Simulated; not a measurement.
# Bands of 1T-GeTe₂ under 1T-VSeTe along high-symmetry lines by spin

1T-GeTe₂ under 1T-VSeTe; a = 3.679 Å in the plane. Computed with PBE+U (a plane-wave cutoff of 420 eV and 18 × 18 × 1 k-points). The cell of 6 atoms carries a moment of 1.65 μB. Zero is the Fermi level, the same for both spins.

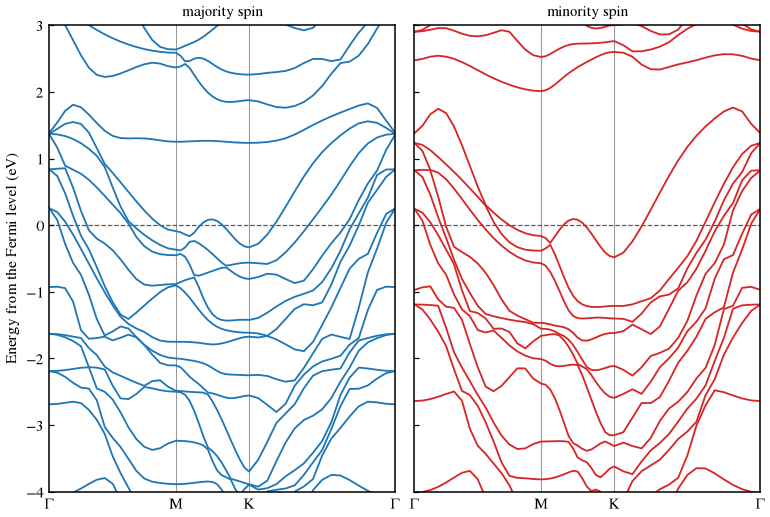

Seven majority bands cross the Fermi level. Seven minority bands cross the Fermi level. The bands are those of this one magnetic state; whether another order of the moments lies lower isn't tested here. Spin–orbit coupling is left out.

Run time: 11 min on 4 threads of Arm Neoverse V1, shared host (SCF, bands and DOS, PBE+U-D4, spin-polarised, VGeTe3Se, 6 atoms, k-mesh 18×18×1, cutoff 420 eV).
